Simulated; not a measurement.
# Bands of MoWSe₄ along high-symmetry lines

Two layers of MoWSe₄, with a = 3.283 Å in the plane. The plot shows bands taken from a PBE calculation by the program (a plane-wave cutoff of 420 eV and 6 × 6 × 1 k-points). Dots are the computed points. Zero is the top of the valence band.

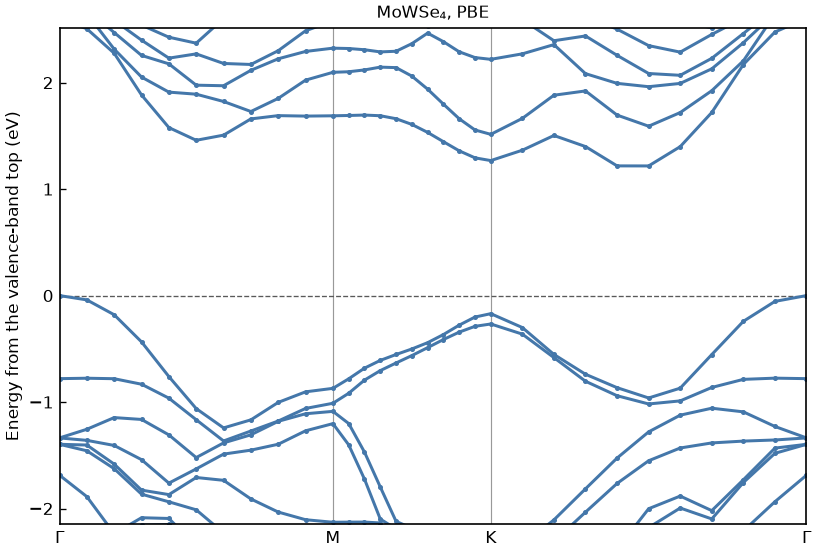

Along this path the valence-band top lies at Γ and the conduction-band bottom between K and Γ (about 50 % of the way from K). The gap between them is 1.22 eV and indirect; the smallest vertical gap is 1.44 eV, at K. Gaps from PBE tend to fall short of measured ones, often by a third or more. Spin–orbit coupling is left out.

The run (SCF and bands, PBE, MoWSe4, 6 atoms, k-mesh 6×6×1, cutoff 420 eV) took 4.5 s on 1 × NVIDIA H100 80GB HBM3 (shared by up to 6 runs) with 2 threads of AMD EPYC 7R13 (Zen 3), shared host.
